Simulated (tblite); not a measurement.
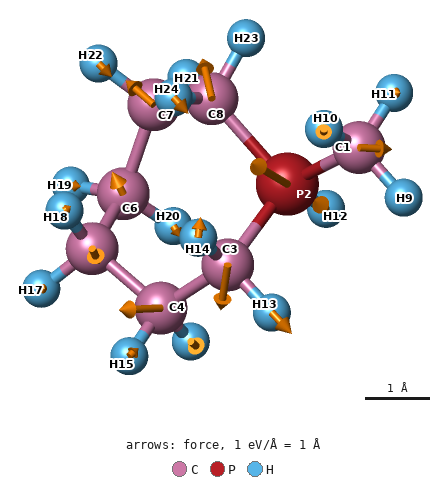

Starting geometry of C₇H₁₆P (charge +1) with the computed forces as orange arrows. The picture is a ball-and-stick view, seen from a free direction.

Level of theory: GFN2-xTB geometry optimisation, gas phase in tblite 0.8.0. 

**What follows when this structure is relaxed?**

It isn't relaxed: the largest force vector, on the P atom, is 1.49 eV/Å. The final displacements follow the starting forces only in part (cosine between the two patterns 0.30). The atom that moves furthest after the best rigid fit is an H atom (0.28 Å). By element the largest moves are H 0.28 Å, P 0.19 Å, C 0.12 Å. Some distances before and after: H–P 1.398 → 1.379 Å, C–H 1.082 → 1.094 Å, C–P 1.802 → 1.814 Å, C–C 1.534 → 1.528 Å. Among the angles between lasting bonds that change: C–P–C 102.4° → 111.2°, C–P–H 115.0° → 106.5°, C–P–C 102.0° → 108.6°. After 59 geometry steps the energy has fallen by 27.3 kJ/mol.

Time and hardware: the GFN2-xTB geometry optimisation behind this (24 atoms in its input) needed 0.51 s (wall time) on one thread of Intel Xeon Platinum 8488C, with a peak memory of 0.18 GiB. The host was shared with other jobs, which can slow a run.
